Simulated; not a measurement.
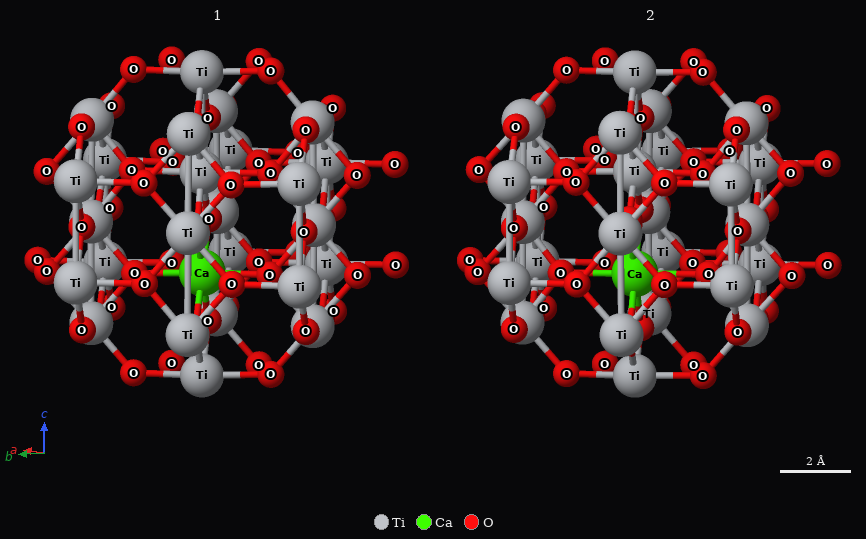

Two geometries of a defect cell of composition Ti$_{23}$CaO$_{48}$ (cell charge +1), drawn at one scale. One is the start of a relaxation, the other its converged end. Style: ball-and-stick. Shown: the atoms within 5.8 Å of the atom that moves most (axes of the cell of the calculation (origin shifted)), from a free direction.

These are results of DFT, PBEsol, PAW, plane waves, not measurements. (plane-wave cutoff 420 eV; k-point mesh 1 × 1 × 1; mesh shifted by (0.25, 0.25, 0.25); collinear spin; atoms relaxed in a fixed cell; force threshold 0.03 eV/Å; at most 80 steps)

Which one is relaxed?

Answer. Structure 2 is the relaxed one. An O atom moves most: 0.30 Å along [2 −1 3]. Largest moves by element: O 0.30 Å, Ti 0.08 Å, Ca 0.03 Å. The cell doesn't change. Near-neighbour distances that change, for instance: Ca–O 1.902 → 2.213 Å, Ca–O 1.978 → 2.216 Å, Ca–O 1.973 → 2.148 Å, O–Ti 2.011 → 1.842 Å. Bond angles that change, for instance: Ti–O–Ti 130.4° → 146.2°, Ti–O–Ti 128.9° → 144.6°, Ti–O–Ti 130.0° → 144.9°. The energy falls by 4.174 eV per cell of the calculation in 7 geometry steps. The largest force component goes from 4.7 to 0.025 eV/Å. The run took 17 s on 1 × NVIDIA GB200 with 8 threads of Arm Neoverse-V2, peak memory 2 GiB.

Limits of the set-up: the cell is charged, on a uniform background, and energies carry no finite-size correction.
